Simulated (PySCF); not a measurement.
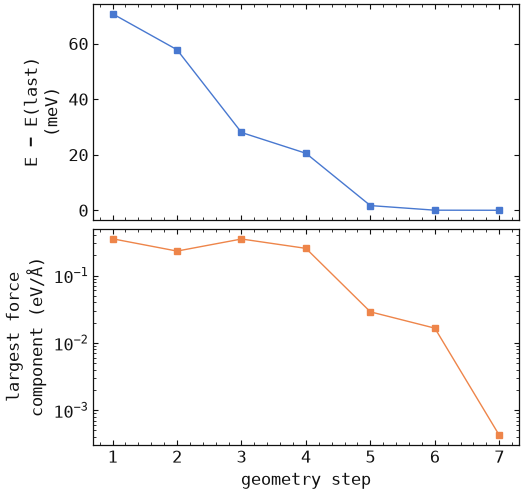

History of a geometry optimisation. The start has point group C2v, which is kept. A held symmetry can leave a saddle point.

- system: Cr2Se molecule, multiplicity 11
- method: PySCF, UKS-based B3LYP, Se def2-SVP, Cr def2-SVP; non-relativistic Hamiltonian; density fitting

> How did the optimisation end?

The optimisation met its thresholds at geometry 7, counting the start as the first. The energy fell by about 71 meV from the first step to the last. The largest force component goes from about 0.35 eV/Å at the start to 4 × 10⁻⁴ eV/Å at the end.

> By which step was nine tenths of the energy gained?

By step 5 of 7.

The PySCF run behind this (3 atoms in its input) took 43 s (wall time) on 4 threads (processor not recorded).
